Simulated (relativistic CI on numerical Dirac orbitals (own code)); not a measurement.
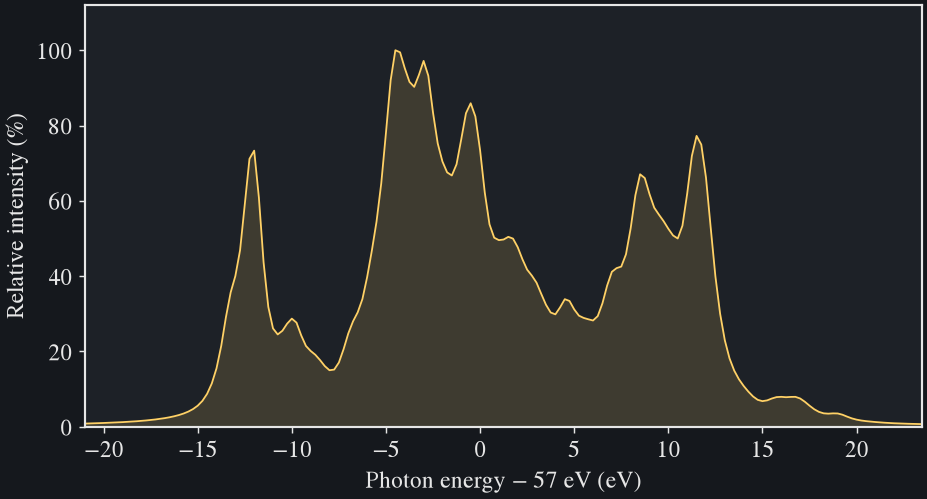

O₂,₃ X-ray absorption of Os⁵⁺ (osmium, Z = 76), [Xe] 4f¹⁴ 5d³, in a field of D3d symmetry with 10Dq = 62,900, Dσ = −630, Dτ = −400 cm⁻¹. Multiplet model: relativistic Dirac–Coulomb–Breit theory, one configuration a step, Slater integrals scaled by 0.7, 10 K, Voigt broadening (Lorentzian 1 eV, Gaussian 0.3 eV full widths), computed with a radial Dirac CI code.

**Give the peaks, the centroid and the ground-state spin.**

The main maxima lie at 44.9 eV (73), 47.0 eV (29), 52.6 eV (100), 54.0 eV (97), 56.5 eV (86), 58.5 eV (50), 61.6 eV (34), 65.6 eV (67), 68.5 eV (77) and 73.6 eV (8), heights in % of the largest; the centroid is at 57.4 eV. The ground state has S = 1.44.

Limits of the model: free-ion energies, so absolute edge positions are off by a few eV from solids; core and valence shell share one n, so the strongest features autoionise and are far broader and can lie several eV off in experiment.
